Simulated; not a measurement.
# BeCoF4: a trial structure relaxed, part 2 of 2

The task: take a trial cell of BeCoF4 to zero force and stress.

DFT PBE, scalar-relativistic, plane waves, PAW.

**4. Full relaxation**

The end of the coarse run is made exact in the group found at a tolerance of 0.06 Å and reduced to its primitive cell.

The input, input.yaml:

```yaml
crystal:
  lattice:
    - [3.3877133827, 0.0, 0.0]
    - [0.0, 3.3877133827, 0.0]
    - [0.0, 0.0, 4.8752829233]
  atoms:
    - { symbol: Be, position: [0.5, 0.5, 0.5] }
    - { symbol: Co, position: [0.0, 0.0, 0.0], spin: 2.86 }
    - { symbol: F, position: [0.5, 0.0, 0.2660346165] }
    - { symbol: F, position: [0.0, 0.5, 0.7339653835] }
    - { symbol: F, position: [0.5, 0.0, 0.7339653835] }
    - { symbol: F, position: [0.0, 0.5, 0.2660346165] }
basis:
  ecutwfc: 420
kpoints:
  mp_grid: { grid: [8, 8, 6] }
hamiltonian:
  xc: pbe
scf:
  occupations: { method: gaussian, width: 0.02 }
output:
  forces: true
  stress: true
  eigenvalues: true
  populations: true
  write_density: true
  write_potential: true
  elf: true
  volumetric_format: npy
magnetization:
  spin_polarized: true
relax:
  adjacent_minimum: "off"
  f_tol: 0.01
  max_steps: 80
  cell: { stress_tol: 0.05 }
```

The run is started by

```console
$ dft run input.yaml --threads 1 --pin off --max-ram 2560MiB --backend cpu --events-out ev --progress --plain --runs-dir out
```

Log, cut to the lines that bear on the results:

```text
Warning: RAYON_NUM_THREADS=1 ignored (pool sized by the plan → 1); use --threads N
[...]
Pseudopotentials: kind: paw
Pseudopotential: Be, paw, valence charge 2, recommended cutoff 420 eV (normal), Be.paw
Pseudopotential: Co, paw, valence charge 17, recommended cutoff 420 eV (normal), Co.paw
Pseudopotential: F, paw, valence charge 7, recommended cutoff 420 eV (normal), F.paw
Functional definition: PBE
[...]
Crystal: 6 atoms, lattice volume = 55.952 Å³
Basis set: ecut = 420 eV, 1077 PW (Γ), exchange–correlation on 48×48×72 points (8 copies of the dense FFT grid, shifted against one another)
Bands: 31, of which v1, the nominal top of the filled ones, is band 24 counted from 1 (23 counted from 0)
Symmetry: 16 space group operations
Space group: P4/mmm (ITA 123), of the structure as read, at distance tolerance 3.8e-5 Å
[...]
  cell:  # Å, volume = 56.0313 Å³
    - [3.3895139944574764, -1.0661609743840431e-35, 0.0]
    - [-1.0661609743840431e-35, 3.3895139944574764, 0.0]
    - [0.0, 0.0, 4.8770335602397274]
  atoms:
    - { symbol: Be, position: [0.49999999999999994, 0.49999999999999994, 0.49999999999999994] }
    - { symbol: Co, position: [6.338305827368143e-37, -1.6077089598616272e-37, 1.853229493793195e-21] }
    - { symbol: F, position: [0.49999999999999994, 1.2722876660775297e-38, 0.26598287525939024] }
    - { symbol: F, position: [-1.4342151872146895e-37, 0.49999999999999994, 0.7340171247406095] }
    - { symbol: F, position: [0.49999999999999994, 6.824088390779562e-38, 0.7340171247406095] }
    - { symbol: F, position: [4.117585537487335e-37, 0.49999999999999994, 0.26598287525939024] }
--- Löwdin populations: 6 sites ---
  site symbol       q [e]    m [muB]
     0     Be      0.4141    -0.0026
     1     Co     15.7128     2.6704
     2      F      7.6459     0.0825
     3      F      7.6459     0.0825
     4      F      7.6459     0.0825
     5      F      7.6459     0.0825
  spilling = 0.006157 (of n_electrons = 47.000000)
```

Wall time 64 s (1 thread of Intel Xeon at 2.70GHz, shared host); peak memory 0.49 GiB.

The steps of the relaxation:

```csv
step,energy from step 1 (eV/cell),largest force component (eV/Å),pressure (GPa),volume (Å³)
1,0.0000,0.0033,0.20,55.95
2,0.0002,0.0009,0.08,56.00
3,0.0004,0.0011,0.00,56.03
4,0.0000,0.0011,0.01,56.03
```

Step 1 is the start. Step 4 repeats the geometry before it on a plane-wave basis chosen anew for that cell, so its energy need not be comparable with the rows above.

|  | before | after | change |
| --- | --- | --- | --- |
| a (Å) | 3.388 | 3.390 | +0.1 % |
| b (Å) | 3.388 | 3.390 | +0.1 % |
| c (Å) | 4.875 | 4.877 | 0.0 % |
| volume (Å³/atom) | 9.33 | 9.34 | +0.1 % |
| shortest distance (Å) | 2.042 | 2.043 | +0.1 % |
| space group (0.01 Å) | P4/mmm | P4/mmm | same |

Forces and stress were held to the start's 16 operations: a distortion of lower symmetry was not tested.

Site by site:

| atom | moment in the atom's sphere (μB) | Löwdin electrons |
| --- | --- | --- |
| Be1 | 0.00 | 0.41 |
| Co2 | 2.60 | 15.71 |
| F3 | 0.07 | 7.65 |
| F4 | 0.07 | 7.65 |
| F5 | 0.07 | 7.65 |
| F6 | 0.07 | 7.65 |

The Löwdin counts miss 0.29 of the 47 electrons, which the atomic orbitals do not span, so they are no charges.

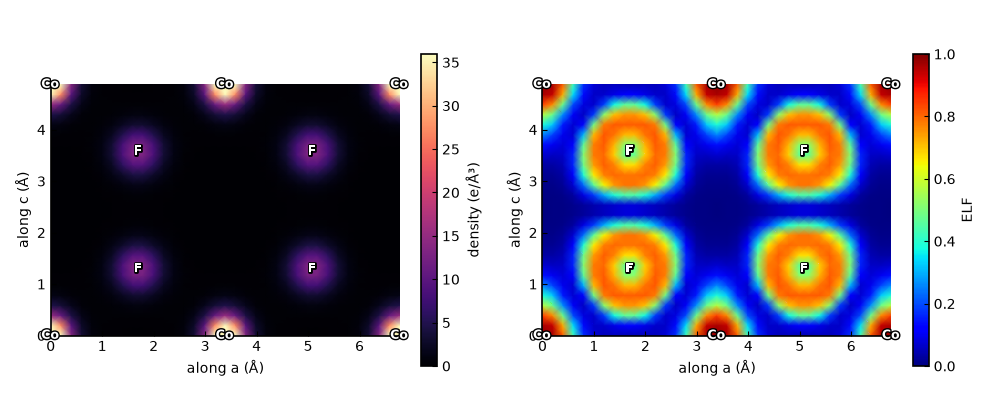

Density (left) and ELF (right) in a lattice plane of the grid's cell (edges 3.39 and 4.88 Å, at 0.000 of the third edge), which holds Co and F. Only atoms in the plane are labelled; the density scale stops at 35.96 e/Å³. Both are smooth fields of the valence electrons: close to the nuclei they are not physical.

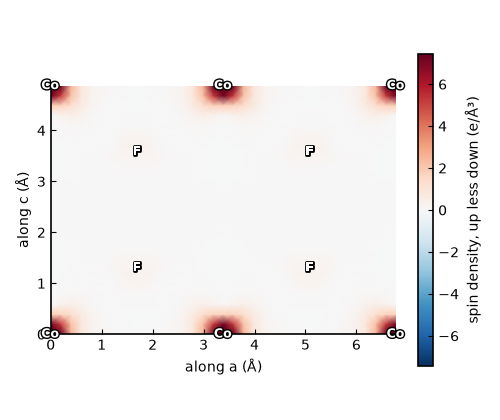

Spin density in a lattice plane of the grid's cell (edges 3.39 and 4.88 Å, at 0.000 of the third edge), which holds Co and F.

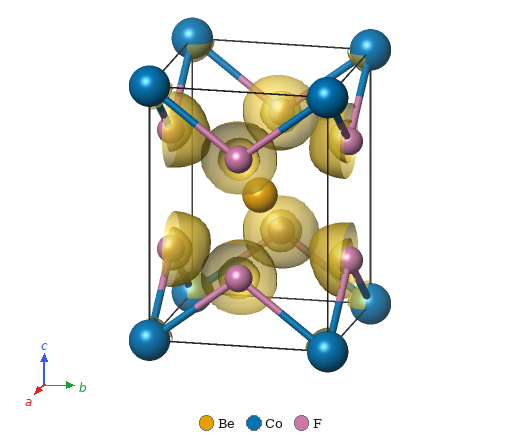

Surface of ELF = 0.76, drawn in one cell.

Outside the cores ELF peaks at 0.82 in the shell around F, 0.7 Å from F.

**5. What came out**

What follows sums up all 2 parts. Changes of volume or cell count from the first structure of part 1.

```
                                                              quantity                                                                      value
                                symmetry at the end (tolerance 0.02 Å)                                               space group P4/mmm (No. 123)
                                                     conventional cell  a = 3.390 Å, b = 3.390 Å, c = 4.877 Å, α = 90.00°, β = 90.00°, γ = 90.00°
                                                                volume                                                               9.34 Å³/atom
energy over the elements (uncorrected; H, N, O, F and Cl as molecules)                                                              -1.94 eV/atom
                                                       gap on the mesh                                                                    1.43 eV
                                                          total moment                                                               3.00 μB/cell
```

What this shows: The space group P4/mmm (No. 123) is kept, and the volume per atom grows by 6.8 % from the first guess. A negative formation energy is needed for stability but isn't enough; other structures and compounds were not set against it here. No finished test with a distortion of lower symmetry is shown, so the end may be a saddle point. Other magnetic orders were not searched.
